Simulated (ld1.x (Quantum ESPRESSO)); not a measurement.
**Pseudopotential generation for Cu: PAW, PBE**

Task: generate the file, and judge it by its errors in other configurations, its logarithmic derivatives, its ghosts and its cutoff.

Method: ld1.x (Quantum ESPRESSO) 7.5, PBE, scalar-relativistic.

## Step 1: Settings

Typed settings, in words:

| Quantity | Value |
| --- | --- |
| element | copper (Cu, Z = 29) |
| type | PAW |
| frozen core | [Ne] |
| valence charge | 19 |
| reference configuration | 3s2 3p6 3d10 4s1 4p0 |
| partial waves | 3s (bound): rcut 1.00, rcutus 1.35 bohr; 4s (bound): rcut 1.00, rcutus 1.35 bohr; 3p (bound): rcut 1.30, rcutus 1.45 bohr; 4p (bound, empty): rcut 1.30, rcutus 1.45 bohr; 3d (bound): rcut 0.80, rcutus 0.85 bohr; 3d channel at 3.25 Ry: rcut 0.80, rcutus 0.85 bohr |
| local potential | all-electron potential smoothed inside 0.65 bohr (lloc = -2) |
| core correction | Bessel-smoothed model core inside 0.85 bohr |
| augmentation charge | PSQ, inside the norm-conserving radii |

The nodes and maxima of the atom's own shells, from an earlier all-electron run, set the scale for the radii.

All-electron outer shells of the reference configuration (PBE, scalar-relativistic, ld1.x):

```tsv
shell	level (eV)	outermost node (bohr)	outermost maximum (bohr)
2s	-1062.47	0.07	0.20
2p	-916.98	–	0.16
3s	-114.70	0.29	0.61
3p	-72.14	0.26	0.62
3d	-5.04	–	0.60
4s	-4.61	0.89	2.27
4p	-0.70	0.97	3.65
```

## Step 2: Generation

Cu.in reads:

```
 &input
   title='Cu', zed=29., rel=1, dft='PBE', iswitch=3,
   config='[Ar] 3d10 4s1 4p0',
   nld=3, rlderiv=1.60, eminld=-10.0, emaxld=5.0, deld=0.04
 /
 &inputp
   pseudotype=3, lpaw=.true., tm=.true., lloc=-2, rcloc=0.65,
   nlcc=.true., new_core_ps=.true., rcore=0.85,
   which_augfun='PSQ', rmatch_augfun_nc=.true.,
   file_pseudopw='Cu.UPF', file_wfcaegen='ae.wfc', file_wfcncgen='nc.wfc', file_beta='beta', file_chi='chi', file_wfcusgen='us.wfc'
 /
6
3S  1  0   2.00   0.00  1.00  1.35  0.0
4S  2  0   1.00   0.00  1.00  1.35  0.0
3P  2  1   6.00   0.00  1.30  1.45  0.0
4P  3  1   0.00   0.00  1.30  1.45  0.0
3D  3  2  10.00   0.00  0.80  0.85  0.0
3D  3  2   0.00   3.25  0.80  0.85  0.0
 &test
   configts(1)='3s2 3p6 3d10 4s1 4p0'
 /
```

Launch:

```console
ld1.x < Cu.in > Cu.out
```

What the program wrote to Cu.out (without the banner and most projector matrices):

```text
     Program LD1 v.7.5
     --------------------------- All-electron run ----------------------------

     Cu
     scalar relativistic calculation

     atomic number is 29.00
     dft =PBE   lsd =0 sic =0 latt =0  beta=0.20 tr2=1.0E-14
     Exchange-correlation= PBE
                           (   1   4   3   4   0   0   0)
     mesh =1199 r(mesh) = 100.25372 a.u. xmin = -7.00 dx = 0.01250
     1 Ry =  13.60569312 eV, c = 137.03599908

     n l     nl                  e(Ry)          e(Ha)          e(eV)
     1 0     1S 1( 2.00)      -650.5489      -325.2745     -8851.1694
     2 0     2S 1( 2.00)       -78.0904       -39.0452     -1062.4738
     2 1     2P 1( 6.00)       -67.3965       -33.6983      -916.9763
     3 0     3S 1( 2.00)        -8.4305        -4.2153      -114.7030
     3 1     3P 1( 6.00)        -5.3024        -2.6512       -72.1430
     3 2     3D 1(10.00)        -0.3703        -0.1851        -5.0378
     4 0     4S 1( 1.00)        -0.3388        -0.1694        -4.6093
     4 1     4P 1( 0.00)        -0.0512        -0.0256        -0.6967

     final scf error:  5.3E-15 reached in  32 iterations

     Etot =   -3309.701531 Ry,   -1654.850765 Ha,  -45030.783357 eV

     Ekin =    3358.932341 Ry,    1679.466170 Ha,   45700.602648 eV
     Encl =   -7969.314771 Ry,   -3984.657386 Ha, -108428.051175 eV
     Eh   =    1435.751702 Ry,     717.875851 Ha,   19534.397054 eV
     Exc  =    -135.070802 Ry,     -67.535401 Ha,   -1837.731883 eV

     normalization and overlap integrals

     s(1S/1S) =  1.000000  <r> =   0.0521  <r2> =    0.0037  r(max) =   0.0341
     s(2S/2S) =  1.000000  <r> =   0.2352  <r2> =    0.0653  r(max) =   0.1960
     s(2P/2P) =  1.000000  <r> =   0.2064  <r2> =    0.0523  r(max) =   0.1585
     s(3S/3S) =  1.000000  <r> =   0.7119  <r2> =    0.5863  r(max) =   0.6112
     s(3P/3P) =  1.000000  <r> =   0.7494  <r2> =    0.6650  r(max) =   0.6189
     s(3D/3D) =  1.000000  <r> =   1.0474  <r2> =    1.5756  r(max) =   0.6036
     s(4S/4S) =  1.000000  <r> =   2.9362  <r2> =   10.2155  r(max) =   2.2710
     s(4P/4P) =  1.000000  <r> =   5.1791  <r2> =   33.4210  r(max) =   3.6517

     ------------------------ End of All-electron run ------------------------

     --------------------- Generating PAW atomic setup --------------------

      Generating local potential from pseudized AE potential:
      Matching radius rcloc =   0.6500
      Enforcing V''(0)=0 (lloc=-2)

      Local pseudo, rcloc= 0.643 Estimated cut-off energy=    74.18 Ry

      Computing core charge for nlcc:

       r > 0.86 : true rho core
      Core charge pseudized with two Bessel functions
      Integrated core pseudo-charge :   0.08
      Wfc-us  3S rcutus= 1.360  Estimated cut-off energy=    30.16 Ry
      Wfc-us  4S rcutus= 1.360  Estimated cut-off energy=    62.20 Ry
      Wfc-us  3P rcutus= 1.466  Estimated cut-off energy=    40.13 Ry
      Wfc-us  4P rcutus= 1.466  Estimated cut-off energy=    76.03 Ry
      Wfc-us  3D rcutus= 0.846  Estimated cut-off energy=   158.08 Ry
      Wfc-us  3D rcutus= 0.846  Estimated cut-off energy=   175.55 Ry

     Required augmentation: PSQ   radius:    1.450000

     Q pseudized with Bessel functions
     Expected ecutrho=     672.9055 due to l1=  2   l2=  2

     Estimated PAW energy = -486.614931 Ryd

     The PAW screened D coefficients
     7.38990     7.39327     0.00000     0.00000     0.00000     0.00000
     7.39327     4.19872     0.00000     0.00000     0.00000     0.00000
     0.00000     0.00000    -2.83324     0.92727     0.00000     0.00000
     0.00000     0.00000     0.92727     0.33573     0.00000     0.00000
     0.00000     0.00000     0.00000     0.00000    -1.90412    -1.39491
     0.00000     0.00000     0.00000     0.00000    -1.39491    -0.97288

     The PAW descreened D coefficients (US)
     8.01421     0.72029     0.00000     0.00000     0.00000     0.00000
     0.72029    -1.65704     0.00000     0.00000     0.00000     0.00000
     0.00000     0.00000    11.74741    -0.17784     0.00000     0.00000
     0.00000     0.00000    -0.17784    -1.59165     0.00000     0.00000
     0.00000     0.00000     0.00000     0.00000     3.31279     2.97501
     0.00000     0.00000     0.00000     0.00000     2.97501     2.72880

     ------------------- End of pseudopotential generation -------------------

     [... the all-electron block is printed once more ...]


     Computing logarithmic derivative in   1.59038
     Computing logarithmic derivative in   1.59038
     Computing the partial wave expansion
     R is outside the sphere for l=    0 j= 0.00
     R is outside the sphere for l=    0 j= 0.00
     R is outside the sphere for l=    1 j= 0.00
     R is outside the sphere for l=    1 j= 0.00
     R is outside the sphere for l=    2 j= 0.00
     R is outside the sphere for l=    2 j= 0.00

     ---------------------- Testing the pseudopotential ----------------------

     Cu
     scalar relativistic calculation

     atomic number is 29.00   valence charge is 19.00
     dft = SLA  PW   PBX  PBC   lsd =0 sic =0 latt =0  beta=0.20 tr2=1.0E-14
     mesh =1199 r(mesh) = 100.25372 xmin = -7.00 dx = 0.01250

     n l     nl             e AE (Ry)        e PS (Ry)    De AE-PS (Ry)
     1 0     3S   1( 2.00)       -8.43051       -8.43058        0.00007
     2 1     3P   1( 6.00)       -5.30241       -5.30248        0.00007
     3 2     3D   1(10.00)       -0.37027       -0.37033        0.00006
     2 0     4S   1( 1.00)       -0.33878       -0.33881        0.00003
     3 1     4P   1( 0.00)       -0.05121       -0.05126        0.00005

     eps = 8.9E-15  iter =  8

     Etot =   -3309.701531 Ry,   -1654.850765 Ha,  -45030.783357 eV
     Etotps =  -486.614895 Ry,    -243.307448 Ha,   -6620.732934 eV

     Ekin =     438.297925 Ry,     219.148962 Ha,    5963.347057 eV
     Encl =   -1143.119804 Ry,    -571.559902 Ha,  -15552.937262 eV
     Ehrt =     353.277734 Ry,     176.638867 Ha,    4806.588443 eV
     Ecxc =    -135.070750 Ry,     -67.535375 Ha,   -1837.731172 eV
     (Ecc =      -0.067722 Ry,      -0.033861 Ha,      -0.921398 eV)

     ---------------------- End of pseudopotential test ----------------------
```

Wall time 1.2 s (1 thread of Neoverse-V2, shared host). This counts the later configuration tests of the new file too.

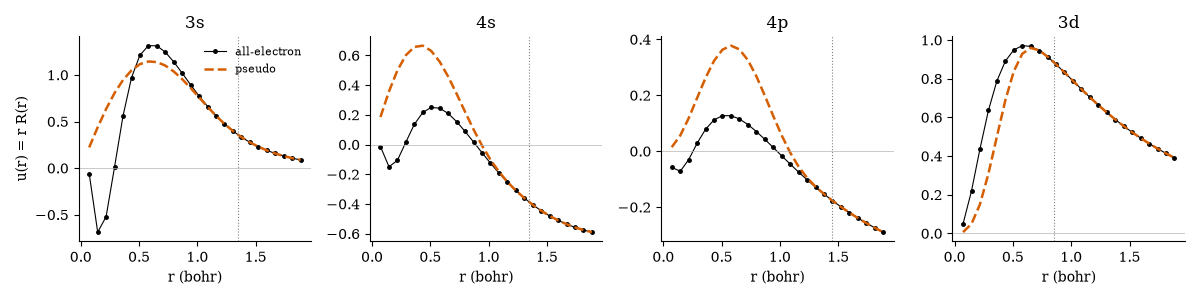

Bound waves of the atom and their pseudo partners (3s, 4s, 4p, 3d), with the matching radii dotted. The curves join 26 sampled radii, too few to resolve the innermost nodes.

## Step 3: Testing the new file in other configurations

Cu.test.in reads:

```
 &input
   title='Cu', zed=29., rel=1, dft='PBE', iswitch=2,
   config='[Ar] 3d10 4s1 4p0'
 /
 &test
   file_pseudo='Cu.UPF', nconf=8,
   configts(1)='3s2 3p6 3d10 4s1 4p0',
   configts(2)='3s2 3p6 3d10 4s0 4p0',
   configts(3)='3s2 3p6 3d9 4s0 4p0',
   configts(4)='3s2 3p6 3d8 4s0 4p0',
   configts(5)='3s2 3p5 3d10 4s1 4p0',
   configts(6)='3s2 3p6 3d9 4s1 4p0',
   configts(7)='3s2 3p6 3d9 4s2 4p0',
   configts(8)='3s2 3p6 3d7 4s0 4p0'
 /
```

Launch:

```console
ld1.x < Cu.test.in > Cu.test.out
```

Cu.test.out, the pseudopotential blocks:

```text
     ---------------------- Testing the pseudopotential ----------------------

     Cu
     scalar relativistic calculation

     atomic number is 29.00   valence charge is 19.00
     dft =SLA  PW   PBX  PBC   lsd =0 sic =0 latt =0  beta=0.20 tr2=1.0E-14
     mesh =1199 r(mesh) = 100.25372 xmin = -7.00 dx = 0.01250

     n l     nl             e AE (Ry)        e PS (Ry)    De AE-PS (Ry)
     1 0     3S   1( 2.00)       -8.43051       -8.43058        0.00007
     2 1     3P   1( 6.00)       -5.30241       -5.30248        0.00007
     3 2     3D   1(10.00)       -0.37027       -0.37033        0.00006
     2 0     4S   1( 1.00)       -0.33878       -0.33881        0.00003
     3 1     4P   1( 0.00)       -0.05121       -0.05126        0.00005

     eps = 8.9E-15  iter =  8

     Etot =   -3309.701531 Ry,   -1654.850765 Ha,  -45030.783357 eV
     Etotps =  -486.614895 Ry,    -243.307448 Ha,   -6620.732934 eV

     Ekin =     438.297925 Ry,     219.148962 Ha,    5963.347058 eV
     Encl =   -1143.119804 Ry,    -571.559902 Ha,  -15552.937262 eV
     Ehrt =     353.277734 Ry,     176.638867 Ha,    4806.588443 eV
     Ecxc =    -135.070750 Ry,     -67.535375 Ha,   -1837.731172 eV
     (Ecc =      -0.067722 Ry,      -0.033861 Ha,      -0.921398 eV)

     ---------------------- End of pseudopotential test ----------------------

     ---------------------- Testing the pseudopotential ----------------------

     Cu
     [...]
     n l     nl             e AE (Ry)        e PS (Ry)    De AE-PS (Ry)
     1 0     3S   1( 2.00)       -9.06400       -9.04916       -0.01484  !
     2 1     3P   1( 6.00)       -5.93825       -5.92412       -0.01413  !
     3 2     3D   1(10.00)       -1.00387       -0.99710       -0.00677  !
     2 0     4S   1( 0.00)       -0.87409       -0.87946        0.00537  !
     3 1     4P   1( 0.00)       -0.48142       -0.48282        0.00140

     eps = 5.8E-15  iter = 26

     Etot =   -3309.102669 Ry,   -1654.551334 Ha,  -45022.635421 eV
     Etotps =  -486.013846 Ry,    -243.006923 Ha,   -6612.555238 eV
     dEtot_ae =       0.598862 Ry
     dEtot_ps =       0.601050 Ry,   Delta E=      -0.002187 Ry

     [...]
     ---------------------- End of pseudopotential test ----------------------

     ---------------------- Testing the pseudopotential ----------------------

     Cu
     [...]
     n l     nl             e AE (Ry)        e PS (Ry)    De AE-PS (Ry)
     1 0     3S   1( 2.00)      -10.31083      -10.34128        0.03046  !
     2 1     3P   1( 6.00)       -7.17487       -7.20116        0.02629  !
     3 2     3D   1( 9.00)       -2.17762       -2.19924        0.02161  !
     2 0     4S   1( 0.00)       -1.64243       -1.63909       -0.00334
     3 1     4P   1( 0.00)       -1.12816       -1.13397        0.00581  !

     eps = 6.8E-15  iter = 17

     Etot =   -3307.534761 Ry,   -1653.767381 Ha,  -45001.302955 eV
     Etotps =  -484.443227 Ry,    -242.221613 Ha,   -6591.185876 eV
     dEtot_ae =       2.166770 Ry
     dEtot_ps =       2.171669 Ry,   Delta E=      -0.004899 Ry

     [...]
     ---------------------- End of pseudopotential test ----------------------
```

5 tests gave no usable energy difference (3s2 3p6 3d8 4s0 4p0; 3s2 3p5 3d10 4s1 4p0; 3s2 3p6 3d9 4s1 4p0; 3s2 3p6 3d9 4s2 4p0; others); the test run stopped with "negative rho".

Excitation and ionisation energies from 3s2 3p6 3d10 4s1 4p0, with the error of the potential.

| valence configuration | charge | ΔE all-electron (eV) | error AE − PS (meV) |
| --- | --- | --- | --- |
| 3s2 3p6 3d10 4s0 4p0 | +1 | 8.148 | -30 |
| 3s2 3p6 3d9 4s0 4p0 | +2 | 29.480 | -67 |

## Step 4: Logarithmic derivatives

Taken from the files of the generation run. The phase is arctan(r·u′/u) with u = r·R, unwrapped, with energies in Ry. A pole is an energy at which the radial function vanishes at the test radius. The pseudo phase is shifted by a multiple of π to meet the all-electron one at the reference energy. Levels narrower than the energy grid can be missing from the poles. Left out: s, p, where the overlap operator is not positive , so their phases aren't trusted. The last column is the largest difference on the grid between −1 and +1 Ry.

| channel | radius (bohr) | reference (Ry) | poles AE | poles PS | window around the reference with phases within 0.05 rad (Ry) | largest difference near zero (rad) |
| --- | --- | --- | --- | --- | --- | --- |
| d | 1.59 | -0.37 | 0.43 | 0.43 | the whole range | 0.000 |

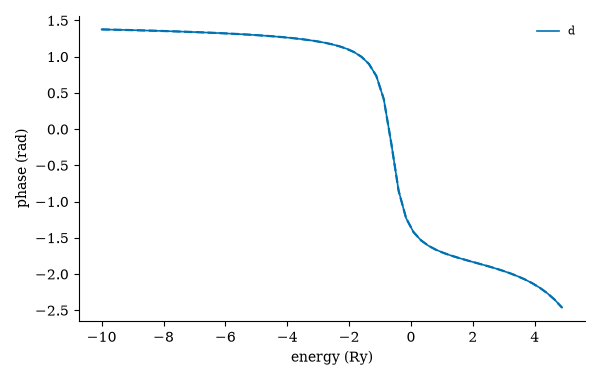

All-electron (solid) and pseudo (dashed) phases against energy.

## Step 5: Plane-wave convergence, by spherical Bessel functions

A separate test, outside the generator: the pseudo-atom's Hamiltonian at the reference potential is diagonalised in spherical Bessel functions j_l(qr) that vanish at 20 bohr, with q² up to the cutoff.

No cutoffs are read. The overlap operator is not positive in s, p (lowest eigenvalue -1.404), so the test is not defined there. The ghost test is not conclusive.

## Step 6: What came out

```
                                                quantity                                                value
                                                 cutoffs                                       not determined
                                            bound ghosts                                       not determined
                            largest test error (AE − PS)  -67 meV, for 3s2 3p6 3d9 4s0 4p0 (5 tests unsolved)
largest phase difference near zero energy, channels read                                            0.000 rad
         lowest eigenvalue of the overlap (Bessel basis)                                           -1.404 (p)
               density cutoff estimated by the generator                                               673 Ry
```

What this shows: The overlap operator is not positive definite in s, p, so a plane-wave run would break down once the basis is large enough. By total energies transferability is fair where solved: the largest error is 67 meV on 29.5 eV, for 3s2 3p6 3d9 4s0 4p0. The test run broke off, so later configurations gave nothing; the verdict rests on few tests. No cutoffs are read. Ghosts could not be judged. Near zero energy the phases of the channels with partial waves that could be evaluated agree within 0.001 rad. All of this concerns the isolated atom, not yet a solid.
